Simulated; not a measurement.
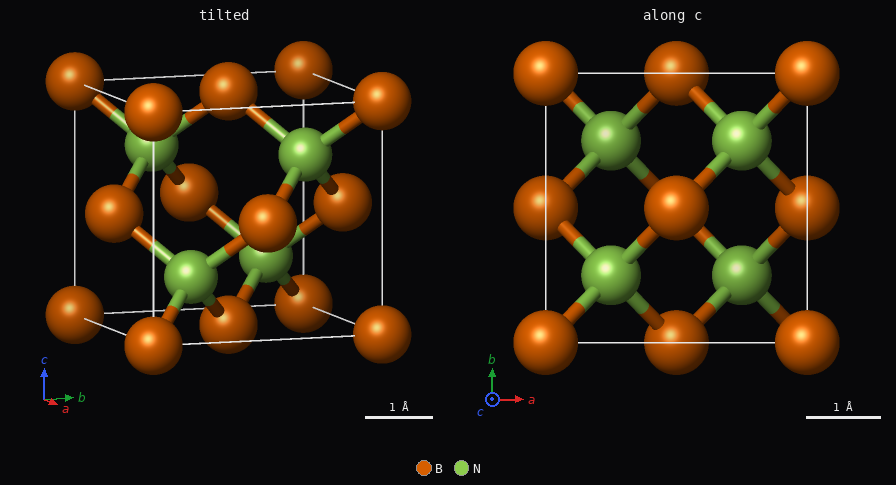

An orthographic ball-and-stick view of the structure, slightly off an axis and along the c axis. Lines trace the edges of the drawn cell (a repeat of the simulation cell).

BN, a = 3.54 Å, b = 3.64 Å, c = 3.54 Å, α = 90.00°, β = 90.00°, γ = 90.00°.

Level of theory: DFT, r2SCAN, plane waves, PAW. Settings were a kinetic-energy cutoff of 500 eV, k-points about 0.30 Å⁻¹ apart, no spin polarisation.

Is the electronic structure metallic or gapped?

Answer. An insulator at this level, with a gap of 4.77 eV, indirect; the smallest direct gap is 9.58 eV.

What is the mean of the ε∞ tensor's diagonal?

Answer. ε∞ averages 4.4.

The cell started as a structure type filled with these elements by a generator (whether the compound takes this form wasn't checked). The cell was then strained or its atoms displaced on purpose. The program was used for an electronic-structure calculation on it.

The run behind this (2 atoms in its input) needed 28 s of wall time on 2 threads of AMD EPYC 7R13 (Zen 3), with a peak memory of 0.86 GiB. The host was shared, so the time is rough. The program was a development build.
